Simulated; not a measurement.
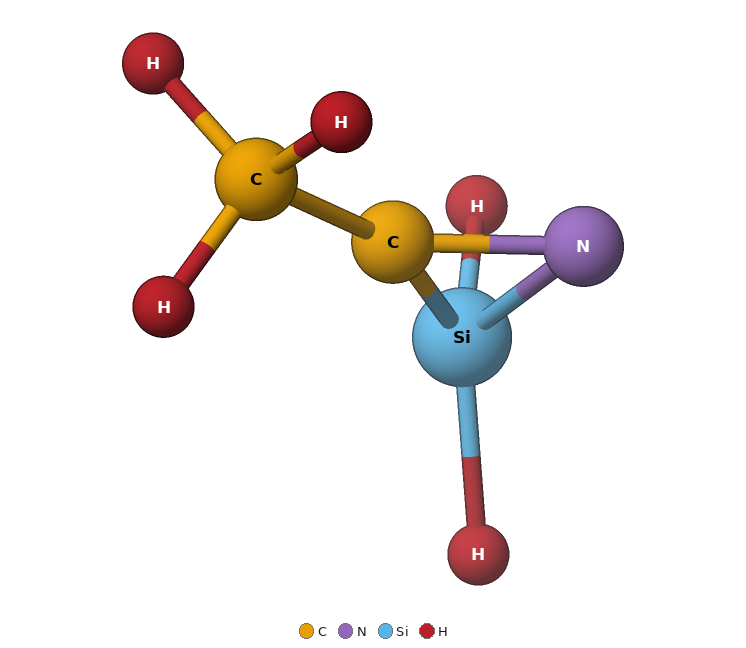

The picture comes from a calculation with the program.

A ball-and-stick model of a molecule. Every bond is drawn as one stick, whatever its order.

Describe the molecule.

Formula C₂H₅NSi. Coordination, clear cases only: 1 C tetrahedral.

The run behind this (9 atoms in its input) took 14 s on 2 threads of Arm Neoverse V2. The host was shared, so the time is rough. The program was a development build.
